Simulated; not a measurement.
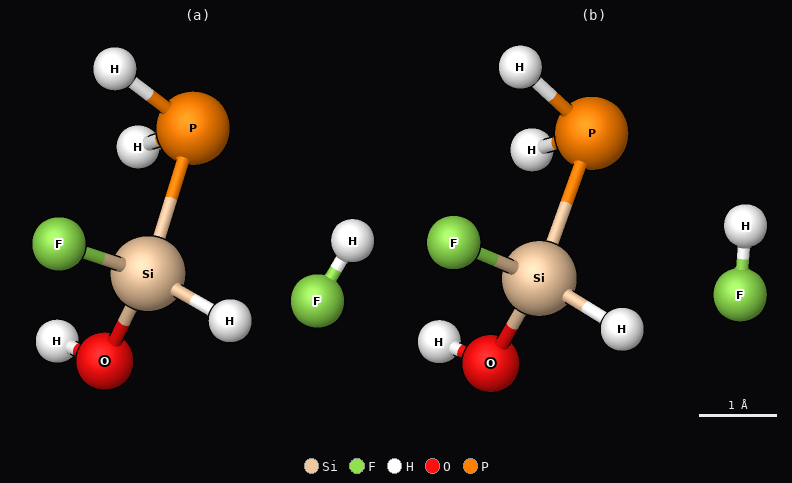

The structure of SiPH5OF2 before (left) and after (right) a relaxation, at one scale.

Style: ball-and-stick. Shown at a tilt.

The run was meant to prepare an end point of a later path (reaction) calculation, from a guessed geometry; whether the relaxed structure still is that end point isn't judged here.

These are results of an electronic-structure code, RKS PBE0-D4/def2-SVP, not measurements.

The input:
```yaml
crystal:
  periodic: [false, false, false]
  atoms:
    - { symbol: Si, position_ang: [0.322373, -0.424634, -0.298513] }
    - { symbol: F, position_ang: [-0.524116, -0.42494, 2.366077] }
    - { symbol: F, position_ang: [1.036928, -0.364979, -1.764299] }
    - { symbol: H, position_ang: [0.258549, 0.975293, 0.161845] }
    - { symbol: O, position_ang: [-1.223779, -0.966256, -0.458217] }
    - { symbol: H, position_ang: [-1.373346, -1.899813, -0.631825] }
    - { symbol: P, position_ang: [1.625261, -1.70101, 0.945903] }
    - { symbol: H, position_ang: [0.781048, -2.845623, 0.863481] }
    - { symbol: H, position_ang: [2.484753, -2.093564, -0.118748] }
    - { symbol: H, position_ang: [0.28373, -0.450972, 2.814196] }
basis:
  gaussian: { orbitals: def2-SVP }
hamiltonian:
  xc: pbe0
  dispersion: d4
relax:
  f_tol: 0.03
  max_steps: 50
```

Launched with:
```bash
dft run input.yaml --threads 2 --pin off --max-ram 3072MiB --backend cpu --events-out ev --progress --plain --runs-dir out
```

**Summarise the run.**

The largest move after the best rigid fit is that of F2, 0.36 Å. By element the largest moves are F 0.36 Å, H 0.20 Å, O 0.14 Å, P 0.10 Å, Si 0.09 Å. Among the contacts that change: Si1–P7 2.208 → 2.269 Å, F2–H10 0.924 → 0.929 Å, Si1–F3 1.632 → 1.627 Å. Among the angles between lasting bonds that change: F3–Si1–H4 105.3° → 107.4°. After 7 accepted moves (8 points after the start) the energy has fallen by 5.34 kJ/mol. The largest force component goes from 0.59 to 0.029 eV/Å. The line search rejected the trial step at point 2 of the run, counted from 0.

Limits of the set-up: the start holds two separate molecules, 2.6 Å apart at their closest, whose relative position is a soft coordinate.

Timing: the PBE0-D4/def2-SVP relaxation behind this (10 atoms in its input) needed 14 s of wall time on 2 threads of Intel Xeon 6975P-C (Granite Rapids), with a peak memory of 0.24 GiB. The host was shared, and the program was a development build.
